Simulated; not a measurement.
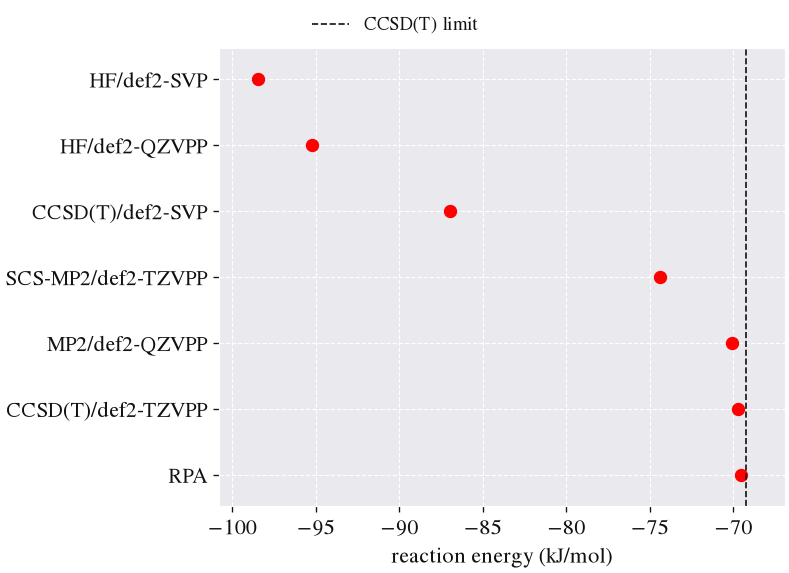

Electronic reaction energy of CH₂ClFZn ([F][Zn][CH2]Cl) + SiH₄O (O[SiH3]) → ZnSiH₃OF ([F][Zn][O][SiH3]) + CH₃Cl (CCl) (SMILES in brackets) at several levels (functionals in def2-TZVPP unless a basis is named), isolated molecules at PBE0-D4 triple-zeta geometries, minima by their frequencies, no zero-point or thermal terms. The line is frozen-core CCSD(T) at the basis limit (MP2 extrapolated from triple and quadruple zeta, plus CCSD(T) less MP2 in a smaller set). Choice of cores on heavy atoms: Zn/Cu 3s3p. RPA holds a correlation term that converges slowly with the basis, so part of the distance to the limit is basis error. The distance of HF/def2-SVP, CCSD(T)/def2-SVP, SCS-MP2/def2-TZVPP, MP2/def2-QZVPP and CCSD(T)/def2-TZVPP to the limit includes basis error.

What range do the values span, the line included?

From −98.5 kJ/mol (HF/def2-SVP) to −69.3 kJ/mol (CCSD(T) limit).

Give the values.

```tsv
level	kJ/mol	less CCSD(T) limit
HF/def2-SVP	−98.5	−29.2
HF/def2-QZVPP	−95.2	−25.9
CCSD(T)/def2-SVP	−87.0	−17.7
SCS-MP2/def2-TZVPP	−74.4	−5.1
MP2/def2-QZVPP	−70.1	−0.8
CCSD(T)/def2-TZVPP	−69.7	−0.4
RPA	−69.5	−0.3
CCSD(T) limit	−69.3	0.0
```

Caveats: no scalar relativity up to krypton; one conformer of each flexible molecule.
